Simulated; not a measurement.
## Geometry relaxation of C₃HO₂

C₃HO₂, multiplicity 2, computed with UKS PBE0-D4/def2-SVP.

It belongs to a series of runs on one base structure; here: end point B relaxed. Figures and captions count atoms from 1; the log counts them from 0 in places.

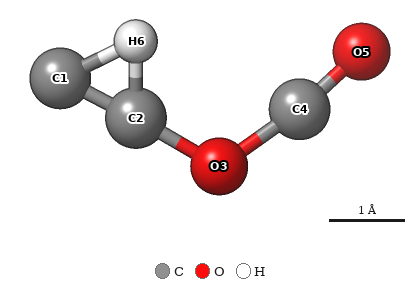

**Figure 1.** The structure as given in the input (ball-and-stick view, seen on its broad side; atoms are numbered from 1 in the order of the input).

Input
```yaml
crystal:
  periodic: [false, false, false]
  atoms:
    - { symbol: C, position_ang: [-1.3573, -0.4767, 0.6913] }
    - { symbol: C, position_ang: [-0.2214, -0.3376, 0.5313] }
    - { symbol: O, position_ang: [1.0686, -0.2385, 0.376] }
    - { symbol: C, position_ang: [1.4268, 0.4528, -0.7274] }
    - { symbol: O, position_ang: [1.5853, 1.0376, -1.7254] }
    - { symbol: H, position_ang: [-0.83585, 0.50316, 0.2093] }
magnetization:
  spin_polarized: true
  initial_magnetization: 1
basis:
  gaussian: { orbitals: def2-SVP }
hamiltonian:
  xc: pbe0
  dispersion: d4
relax:
  f_tol: 0.02
  max_steps: 50
```

Hardware: 2 threads of Arm Neoverse N1, 16 GiB of memory available, shared host.

Launch command:
```bash
dft run input.yaml --threads 2 --pin off --max-ram 3072MiB --backend cpu --events-out ev --progress --plain --runs-dir out
```

Output
```
The last accepted step is kept in [file] (removed where the run ends without a failure and the disk answers)
Engine: dft, aarch64-unknown-linux-gnu
Functional definition: PBE0
  parameter a = 0.25
  parameter kappa = 0.804
  parameter beta = 0.06672455060314922
  exchange = (1 - a)*pbe_x(kappa = kappa, mu = beta*pi^2/3) + a*exact_x
  correlation = pbe_c(beta = beta)
830 factors; integrals over basis functions are off by at most 3.1e-4 eV
mean field evaluation 1: about -7191.8123 eV, gradient 3.6e1 eV
mean field evaluation 2: about -7180.6733 eV, gradient 6.6e1 eV
mean field evaluation 4: about -7197.6981 eV, gradient 3.9e0 eV
mean field evaluation 8: about -7197.8417 eV, gradient 3.3e-1 eV
mean field evaluation 16: about -7197.8453 eV, gradient 3.3e-3 eV
mean field evaluation 32: about -7197.6853 eV, gradient 1.6e0 eV
mean field -7197.84534473 eV, -264.5159375441 hartree, gradient 2.6e-5 eV, S^2 0.753495; 2 other end points of the search recorded, 0 dependent functions left out
the calculation of the forces begins
reference -7197.84536039 eV, -264.5159381195 hartree; 18, 17 occupied and 57, 58 virtual orbitals, 830 factors
relax step   1: F+E_penalty+E_count = -7197.92913596 eV  Δ(F+E_penalty+E_count) = +0.000e0 eV  max|allowed force component| = 1.245e1 eV/Å  Δτ_max = 0.0000 Å  (59 SCF iters, accepted)
these checks for a lower state are left out or cut short: starts, cluster_reference, orbital_swaps, neighbouring_geometries, increment
830 factors; integrals over basis functions are off by at most 4.8e-4 eV
mean field -7199.83823557 eV, -264.5891749315 hartree, gradient 1.6e-5 eV, S^2 0.753769; 0 other end points of the search recorded, 0 dependent functions left out
[... from here on the field's lines of each further geometry are left out, up to the last ...]
relax step   2: F+E_penalty+E_count = -7199.92079087 eV  Δ(F+E_penalty+E_count) = -1.992e0 eV  max|allowed force component| = 5.155e0 eV/Å  Δτ_max = 0.1487 Å  (44 SCF iters, accepted)
relax step   3: F+E_penalty+E_count = -7200.72617755 eV  Δ(F+E_penalty+E_count) = -8.054e-1 eV  max|allowed force component| = 4.437e0 eV/Å  Δτ_max = 0.1957 Å  (44 SCF iters, accepted)
relax step   4: F+E_penalty+E_count = -7201.00957278 eV  Δ(F+E_penalty+E_count) = -2.834e-1 eV  max|allowed force component| = 1.157e0 eV/Å  Δτ_max = 0.1096 Å  (39 SCF iters, accepted)
relax step   5: F+E_penalty+E_count = -7201.06334810 eV  Δ(F+E_penalty+E_count) = -5.378e-2 eV  max|allowed force component| = 5.425e-1 eV/Å  Δτ_max = 0.0450 Å  (38 SCF iters, accepted)
relax step   6: F+E_penalty+E_count = -7201.10392355 eV  Δ(F+E_penalty+E_count) = -4.058e-2 eV  max|allowed force component| = 7.947e-1 eV/Å  Δτ_max = 0.1173 Å  (38 SCF iters, accepted)
relax step   7: F+E_penalty+E_count = -7201.16102464 eV  Δ(F+E_penalty+E_count) = -5.710e-2 eV  max|allowed force component| = 1.775e0 eV/Å  Δτ_max = 0.1949 Å  (39 SCF iters, accepted)
relax step   8: F+E_penalty+E_count = -7201.34166689 eV  Δ(F+E_penalty+E_count) = -1.806e-1 eV  max|allowed force component| = 1.467e0 eV/Å  Δτ_max = 0.0982 Å  (39 SCF iters, accepted)
relax step   9: F+E_penalty+E_count = -7201.64417893 eV  Δ(F+E_penalty+E_count) = -3.025e-1 eV  max|allowed force component| = 2.144e0 eV/Å  Δτ_max = 0.2000 Å  (39 SCF iters, accepted)
relax step  10: F+E_penalty+E_count = -7202.07063323 eV  Δ(F+E_penalty+E_count) = -4.265e-1 eV  max|allowed force component| = 2.801e0 eV/Å  Δτ_max = 0.1953 Å  (40 SCF iters, accepted)
relax step  11: F+E_penalty+E_count = -7202.34900998 eV  Δ(F+E_penalty+E_count) = -2.784e-1 eV  max|allowed force component| = 3.890e0 eV/Å  Δτ_max = 0.1988 Å  (42 SCF iters, accepted)
relax step  12: F+E_penalty+E_count = -7202.78728600 eV  Δ(F+E_penalty+E_count) = -4.383e-1 eV  max|allowed force component| = 3.031e0 eV/Å  Δτ_max = 0.2000 Å  (46 SCF iters, accepted)
relax step  13: F+E_penalty+E_count = -7202.85879948 eV  Δ(F+E_penalty+E_count) = -7.151e-2 eV  max|allowed force component| = 2.352e0 eV/Å  Δτ_max = 0.1904 Å  (37 SCF iters, accepted)
relax step  14: F+E_penalty+E_count = -7202.95746894 eV  Δ(F+E_penalty+E_count) = -9.867e-2 eV  max|allowed force component| = 1.826e0 eV/Å  Δτ_max = 0.1984 Å  (46 SCF iters, accepted)
relax step  15: F+E_penalty+E_count = -7203.06090643 eV  Δ(F+E_penalty+E_count) = -1.034e-1 eV  max|allowed force component| = 7.034e-1 eV/Å  Δτ_max = 0.0983 Å  (40 SCF iters, accepted)
relax step  16: F+E_penalty+E_count = -7203.06748670 eV  Δ(F+E_penalty+E_count) = -6.580e-3 eV  max|allowed force component| = 1.023e-1 eV/Å  Δτ_max = 0.0411 Å  (38 SCF iters, accepted)
relax step  17: F+E_penalty+E_count = -7203.06902083 eV  Δ(F+E_penalty+E_count) = -1.534e-3 eV  max|allowed force component| = 2.605e-2 eV/Å  Δτ_max = 0.0134 Å  (40 SCF iters, accepted)
the calculation of the forces begins
reference -7202.98516117 eV, -264.7048223143 hartree; 18, 17 occupied and 57, 58 virtual orbitals, 831 factors
relax step  18: F+E_penalty+E_count = -7203.06903322 eV  Δ(F+E_penalty+E_count) = -1.239e-5 eV  max|allowed force component| = 4.614e-3 eV/Å  Δτ_max = 0.0014 Å  (29 SCF iters, accepted)
831 factors; integrals over basis functions are off by at most 8.7e-4 eV
mean field evaluation 160: about -7202.1151 eV, gradient 1.4e1 eV
```

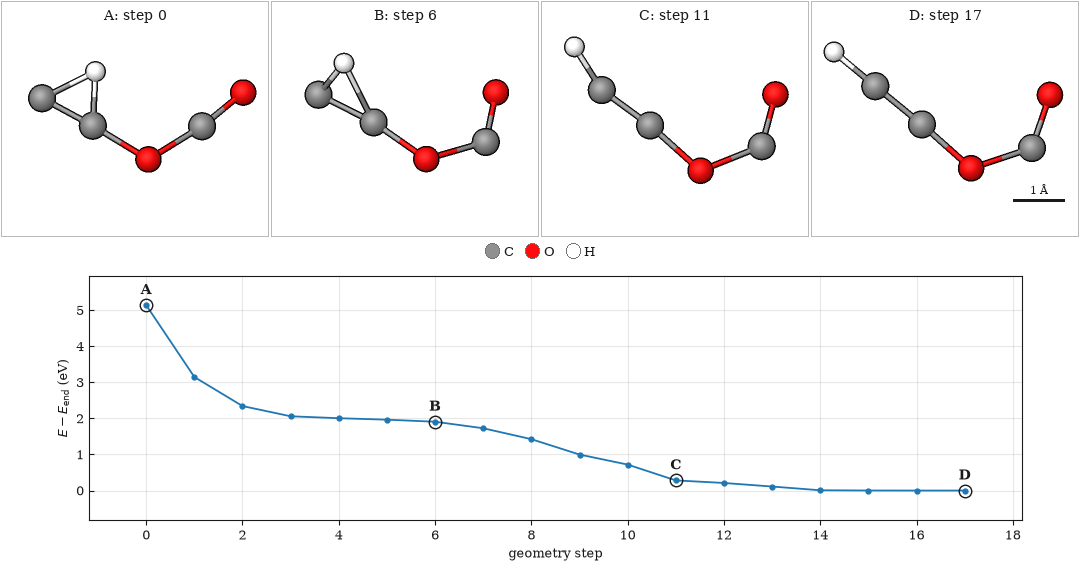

**Figure 2.** Frames of the relaxation (ball-and-stick view, seen at a tilt) above the curves, on which the letters mark them (the first geometry is step 0 here and step 1 in the log).

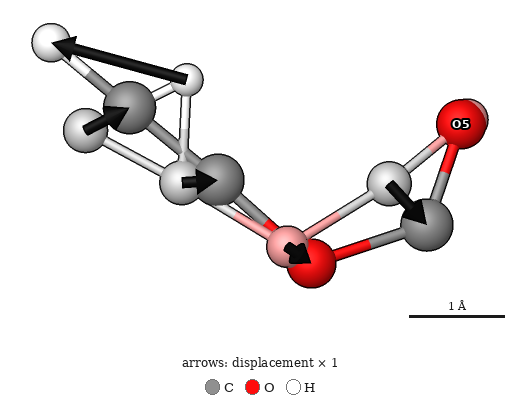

**Figure 3.** Start (faint) and end (solid) with the displacements as black arrows, at true length (ball-and-stick view, seen at a tilt). The two geometries are laid on each other by the best rigid fit. The energy falls by 5.140 eV in 17 geometry steps. Largest force component: 12 eV/Å at the start, 0.0046 eV/Å at the end. The largest move after the best rigid fit is that of H6, 1.48 Å. By element the largest moves are H 1.48 Å, C 0.59 Å, O 0.34 Å. Distances before and after: C2–H6 1.090 → 2.279 Å, C1–H6 1.210 → 1.074 Å, C1–C2 1.156 → 1.205 Å, C2–O3 1.303 → 1.319 Å. Bonds break: C2–H6 (1.09 → 2.28 Å). Among the angles that change: C2–C1–H6 54.8° → 179.7°, O3–C4–O5 172.2° → 129.9°, C2–O3–C4 113.5° → 119.0°. (Atoms are counted from 1 in the order of the input.)

```
mean field -7202.98514422 eV, -264.7048216914 hartree, gradient 5.6e-5 eV, S^2 0.753965; 1 other end points of the search recorded, 0 dependent functions left out
the calculation of the forces begins
reference -7202.98516117 eV, -264.7048223143 hartree; 18, 17 occupied and 57, 58 virtual orbitals, 831 factors
Total energy: -7203.06905018 eV, -264.7079051784 hartree
Atom 0 at    -1.112618     0.083278     0.580854 Å, force    -0.001250     0.000181     0.000084 eV/Å
Atom 1 at     0.064256    -0.093512     0.389458 Å, force     0.002313    -0.000643     0.000199 eV/Å
Atom 2 at     1.353749    -0.317176     0.228763 Å, force    -0.004614     0.001045     0.000185 eV/Å
Atom 3 at     1.975833     0.189743    -0.855168 Å, force     0.004066    -0.002063     0.001664 eV/Å
Atom 4 at     1.546157     0.834536    -1.735116 Å, force    -0.002765     0.001687    -0.001603 eV/Å
Atom 5 at    -2.161227     0.243891     0.746309 Å, force     0.002250    -0.000207    -0.000529 eV/Å
Dipole moment:    -0.168480    -0.059307     0.165908 e Å
```

Trajectory as extended XYZ (Å, eV, eV/Å), 18 frames, from step=1 to step=18
```
6
Properties=species:S:1:pos:R:3:forces:R:3 step=1 energy=-7197.92914
C    -1.3573   -0.4767    0.6913  -12.4541  -2.3370   2.0875
C    -0.2214   -0.3376    0.5313   11.0103  -1.5206  -0.0818
O     1.0686   -0.2385    0.3760   -0.1531   1.0099  -2.2411
C     1.4268    0.4528   -0.7274    7.1872  -1.2766   3.2678
O     1.5853    1.0376   -1.7254   -3.4635   0.6310  -1.8593
H    -0.8358    0.5032    0.2093   -2.1269   3.4933  -1.1731
6
Properties=species:S:1:pos:R:3:forces:R:3 step=2 energy=-7199.92079
C    -1.4423   -0.5223    0.6728   -1.1219  -0.7557   0.3091
C    -0.2083   -0.3439    0.5110    1.1295  -0.8444   0.2375
O     1.1203   -0.2129    0.3706   -1.5185   0.6509  -1.4318
C     1.5744    0.4380   -0.7162    5.1549   0.6891  -0.9269
O     1.5362    1.0233   -1.7602   -2.6965  -1.3679   2.1494
H    -0.9141    0.5585    0.2771   -0.9475   1.6280  -0.3373
6
Properties=species:S:1:pos:R:3:forces:R:3 step=3 energy=-7200.72618
C    -1.4630   -0.5653    0.6231    1.8515   0.4303  -0.2445
C    -0.1973   -0.3312    0.4640   -0.2388   0.3052  -0.3720
O     1.1601   -0.1851    0.3536   -1.1333   0.0711  -0.3112
C     1.7669    0.4115   -0.6932   -1.1361   1.7958  -3.6126
O     1.3872    0.9697   -1.7224    0.9289  -2.3728   4.4370
H    -0.9878    0.6412    0.3299   -0.2723  -0.2296   0.1032
6
Properties=species:S:1:pos:R:3:forces:R:3 step=4 energy=-7201.00957
C    -1.3808   -0.5685    0.5506    0.5456   0.5381  -0.1005
C    -0.1475   -0.2627    0.4317   -1.1231  -0.7558  -0.0223
O     1.1603   -0.1954    0.3620    0.3663   0.3219   0.1767
C     1.7484    0.3789   -0.6954    0.5057   0.4372  -1.1572
O     1.3205    0.9233   -1.6525   -0.0469  -0.4967   1.0203
H    -1.0349    0.6652    0.3586   -0.2477  -0.0447   0.0830
6
Properties=species:S:1:pos:R:3:forces:R:3 step=5 energy=-7201.06335
C    -1.3786   -0.5633    0.5438    0.3735   0.5425  -0.1700
C    -0.1498   -0.2680    0.3933   -0.1357  -0.5214   0.0628
O     1.1698   -0.1724    0.3669   -0.0890   0.0752   0.2781
C     1.7766    0.3726   -0.7041    0.2139   0.0243  -0.2602
O     1.3117    0.9037   -1.6379   -0.0775   0.0298  -0.0049
H    -1.0635    0.6682    0.3931   -0.2853  -0.1504   0.0942
6
Properties=species:S:1:pos:R:3:forces:R:3 step=6 energy=-7201.10392
C    -1.3656   -0.5567    0.4703   -0.0024   0.6411  -0.0891
C    -0.1399   -0.2622    0.3576    0.7947  -0.3081   0.1562
O     1.1804   -0.1299    0.3895   -0.3585  -0.1204   0.1780
C     1.8000    0.3615   -0.7153    0.0144  -0.1142   0.2563
O     1.3053    0.8572   -1.6460   -0.0399   0.2508  -0.5518
H    -1.1141    0.6708    0.4990   -0.4083  -0.3492   0.0503
6
Properties=species:S:1:pos:R:3:forces:R:3 step=7 energy=-7201.16103
C    -1.3405   -0.5251    0.3691   -0.3143   1.1487   0.2157
C    -0.1136   -0.2561    0.3101    1.7748   0.1012   0.4976
O     1.1996   -0.0798    0.4192   -0.6787  -0.4391  -0.3588
C     1.8352    0.3479   -0.7338   -0.2222  -0.1121   0.7603
O     1.3108    0.7930   -1.6683    0.0658   0.2973  -0.8652
H    -1.2253    0.6608    0.6588   -0.6254  -0.9960  -0.2497
6
Properties=species:S:1:pos:R:3:forces:R:3 step=8 energy=-7201.34167
C    -1.3229   -0.4794    0.3752    0.1769   0.8358   0.1171
C    -0.0869   -0.2629    0.3186    1.4675  -0.1662   0.4128
O     1.2176   -0.0986    0.4173   -0.5060  -0.3815  -0.6237
C     1.8488    0.3431   -0.7488   -0.2386  -0.0762   0.6182
O     1.3293    0.7983   -1.6835    0.1050   0.1339  -0.4679
H    -1.3197    0.6404    0.6762   -1.0048  -0.3457  -0.0565
6
Properties=species:S:1:pos:R:3:forces:R:3 step=9 energy=-7201.64418
C    -1.2734   -0.4378    0.4084    0.6041   2.1444   0.3489
C    -0.0306   -0.2949    0.3243    0.0388   0.1121   0.5436
O     1.2568   -0.1422    0.4032    0.1947  -0.4177  -0.9136
C     1.8757    0.3285   -0.7792   -0.0479  -0.2481   0.8789
O     1.3548    0.8178   -1.6926   -0.0673   0.1579  -0.4704
H    -1.5171    0.6693    0.6910   -0.7225  -1.7486  -0.3874
6
Properties=species:S:1:pos:R:3:forces:R:3 step=10 energy=-7202.07063
C    -1.2370   -0.3344    0.4473    2.8014   0.6581  -0.2292
C     0.0155   -0.2936    0.3353   -2.6258   0.3181   0.7289
O     1.2955   -0.1913    0.3807    1.0281  -0.3247  -1.1718
C     1.9062    0.3117   -0.8045   -0.1391  -0.2433   0.7893
O     1.3906    0.8321   -1.7074   -0.0126  -0.0216  -0.1046
H    -1.7046    0.6161    0.7038   -1.0520  -0.3865  -0.0125
6
Properties=species:S:1:pos:R:3:forces:R:3 step=11 energy=-7202.34901
C    -1.1833   -0.2569    0.4727    1.9986   1.8190   0.0778
C     0.0631   -0.2802    0.3502   -3.8901   0.5414   0.8357
O     1.3422   -0.2469    0.3541    1.6199  -0.1184  -1.3890
C     1.9361    0.2942   -0.8291   -0.3040  -0.2988   0.8282
O     1.4091    0.8401   -1.7131    0.0702  -0.1190   0.0850
H    -1.9010    0.5904    0.7202    0.5054  -1.8242  -0.4377
6
Properties=species:S:1:pos:R:3:forces:R:3 step=12 energy=-7202.78729
C    -1.1468   -0.1343    0.5007   -1.4464   1.3876   0.4594
C     0.0506   -0.1435    0.4037    3.0314  -0.9204  -0.4350
O     1.3832   -0.3442    0.2616   -1.3745   0.8124  -0.3669
C     1.9620    0.2882   -0.8104   -0.5553  -0.1580  -0.2591
O     1.4578    0.8271   -1.7300    0.3814  -0.3124   0.7706
H    -2.0406    0.4474    0.7295   -0.0366  -0.8091  -0.1691
6
Properties=species:S:1:pos:R:3:forces:R:3 step=13 energy=-7202.85880
C    -1.1294   -0.0272    0.4506   -2.3516   1.2785   1.3878
C     0.0738   -0.0920    0.3763    0.6159  -0.5169  -0.1866
O     1.3720   -0.3175    0.2483   -0.2575   0.3130  -0.1057
C     1.9851    0.2420   -0.8264    0.2485  -0.5364   0.5736
O     1.5135    0.7991   -1.7336   -0.2070   0.4372  -0.5729
H    -2.1487    0.3364    0.8400    1.9517  -0.9754  -1.0963
6
Properties=species:S:1:pos:R:3:forces:R:3 step=14 energy=-7202.95747
C    -1.1703    0.0648    0.6215    1.0696  -0.1206  -0.1907
C     0.0090   -0.0814    0.3859   -0.2605   0.4118  -0.5627
O     1.2895   -0.2591    0.1634    0.8915  -0.6062   0.6128
C     2.0558    0.1798   -0.8674   -1.8256   0.4979  -0.0772
O     1.6828    0.8269   -1.7788    0.6258  -0.2177   0.1015
H    -2.2007    0.2097    0.8306   -0.5008   0.0347   0.1164
6
Properties=species:S:1:pos:R:3:forces:R:3 step=15 energy=-7203.06091
C    -1.1289    0.0714    0.5773    0.5162   0.0118   0.0257
C     0.0583   -0.0796    0.3990   -0.7034   0.0295  -0.0722
O     1.3376   -0.3128    0.2212    0.3302   0.0841  -0.1426
C     1.9821    0.1881   -0.8597   -0.0699   0.0230  -0.0450
O     1.5879    0.8374   -1.7552   -0.0327  -0.1408   0.2655
H    -2.1709    0.2363    0.7726   -0.0404  -0.0076  -0.0314
6
Properties=species:S:1:pos:R:3:forces:R:3 step=16 energy=-7203.06749
C    -1.1156    0.0788    0.5722   -0.0816   0.0621   0.0893
C     0.0652   -0.0811    0.3952    0.0369  -0.0923  -0.0879
O     1.3505   -0.3179    0.2263    0.0393   0.0305   0.0360
C     1.9755    0.1854   -0.8575    0.0581  -0.0818   0.0938
O     1.5523    0.8355   -1.7348   -0.0583   0.0843  -0.1023
H    -2.1617    0.2401    0.7538    0.0056  -0.0029  -0.0289
6
Properties=species:S:1:pos:R:3:forces:R:3 step=17 energy=-7203.06902
C    -1.1133    0.0834    0.5808    0.0173  -0.0033  -0.0001
C     0.0638   -0.0931    0.3893    0.0073  -0.0007  -0.0037
O     1.3537   -0.3168    0.2283   -0.0261  -0.0006   0.0115
C     1.9762    0.1894   -0.8553    0.0060   0.0032  -0.0065
O     1.5475    0.8346   -1.7355   -0.0031   0.0003   0.0002
H    -2.1617    0.2433    0.7474   -0.0014   0.0011  -0.0014
6
Properties=species:S:1:pos:R:3:forces:R:3 step=18 energy=-7203.06903
C    -1.1126    0.0833    0.5809   -0.0013   0.0002   0.0001
C     0.0643   -0.0935    0.3895    0.0023  -0.0006   0.0002
O     1.3537   -0.3172    0.2288   -0.0046   0.0010   0.0002
C     1.9758    0.1897   -0.8552    0.0041  -0.0021   0.0017
O     1.5462    0.8345   -1.7351   -0.0028   0.0017  -0.0016
H    -2.1612    0.2439    0.7463    0.0022  -0.0002  -0.0005
```

Results in brief

```json
{"quantity": "outcome", "value": "converged"}
{"quantity": "total energy", "value": "−7203.0691 eV"}
{"quantity": "mean-field energy", "value": "−7202.9852 eV"}
{"quantity": "⟨S²⟩", "value": "0.754"}
{"quantity": "largest force (length of the vector) at the end", "value": "0.005 eV/Å"}
{"quantity": "wall time", "value": "60 s (CPU time 1.9 min)"}
{"quantity": "peak memory", "value": "0.2 GiB"}
```
